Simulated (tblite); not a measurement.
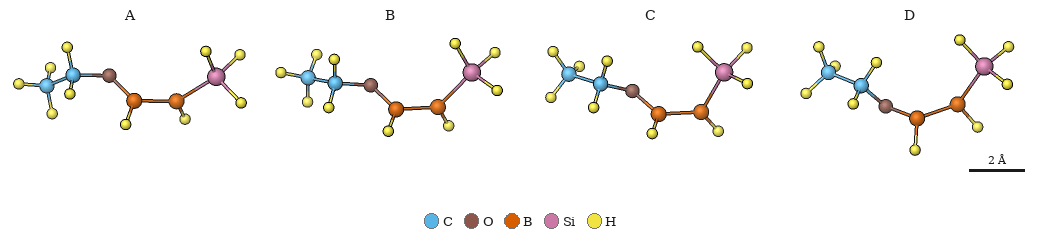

4 geometries from one relaxation of C₂H₁₀B₂OSi, in shuffled order. Style: ball-and-stick. Shown face on.

All numbers below come from GFN2-xTB geometry optimisation, gas phase (tblite 0.8.0). 

**Order the frames from highest to lowest energy.**

D, C, B, A. They are steps 0, 29, 58, 157, at +1.584 eV, +0.184 eV, +0.026 eV relative to the last. Over 157 geometry steps the energy falls by 1.584 eV. An H atom moves most after the best rigid fit: 1.58 Å. By element the largest moves are H 1.58 Å, O 1.23 Å, B 0.65 Å, Si 0.58 Å, C 0.53 Å. Some distances before and after: B–O 1.445 → 1.337 Å, C–H 1.126 → 1.088 Å, C–H 1.135 → 1.098 Å, C–C 1.491 → 1.525 Å. Among the angles between lasting bonds that change: C–O–B 113.3° → 124.9°, O–B–B 116.6° → 124.8°, H–Si–H 111.3° → 103.9°. Among other motions, groups turn about C–O by about 75°, C–C by about 25°.

Run time: the GFN2-xTB geometry optimisation behind this (16 atoms in its input) took 1.4 s (wall time) on one thread of Arm Neoverse N1, with a peak memory of 0.18 GiB. The host was shared with other jobs, which can slow a run.
